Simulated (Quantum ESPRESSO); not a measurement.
# Electron bands of SnS

A single layer of SnS with a rectangular cell, 2.8 Å from its lowest to its highest nuclei, a = 4.294 Å and b = 4.084 Å in the plane. These bands were computed with PBE and spin–orbit coupling in Quantum ESPRESSO (a plane-wave cutoff of 1143 eV). Dots are the computed points. Zero is the top of the valence band.

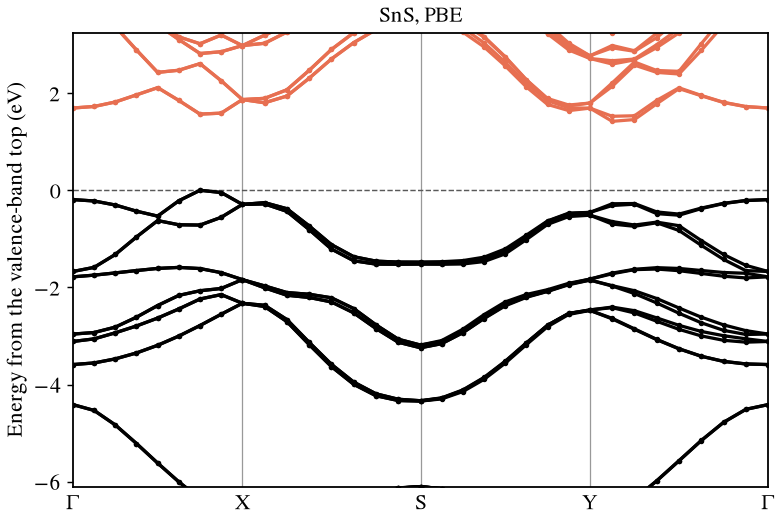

Along this path the valence-band top lies between X and Γ (about 25 % of the way from X) and the conduction-band bottom between Y and Γ (about 13 % of the way from Y). That makes an indirect gap of 1.42 eV. Vertical transitions start at 1.57 eV, between X and Γ (about 25 % of the way from X). Gaps from PBE tend to fall short of measured ones, often by a third or more.

```
point  highest filled (eV)  lowest empty (eV)  difference (eV)
    Γ                −0.19               1.69             1.89
    X                −0.29               1.87             2.16
    S                −1.48               3.57             5.05
    Y                −0.46               1.69             2.15
```

Some of these levels lie outside the frame of the plot.

Wall times in the study that this comes from, which may hold more runs than are used here (Quantum ESPRESSO's pw.x, PBE, spin-orbit, SnS, 4 atoms, cutoff 84 Ry), all on 8 MPI ranks of Arm Neoverse V2, shared host:

| run | k-mesh | wall time |
| --- | --- | --- |
| SCF | 8×8×1 | 3.8 min |
| bands at fixed density | – | 75 s |

Each time is that of one step. Some steps read the files of earlier runs, which need not all be listed here.

[This study's Quantum ESPRESSO runs used version 7.5.]
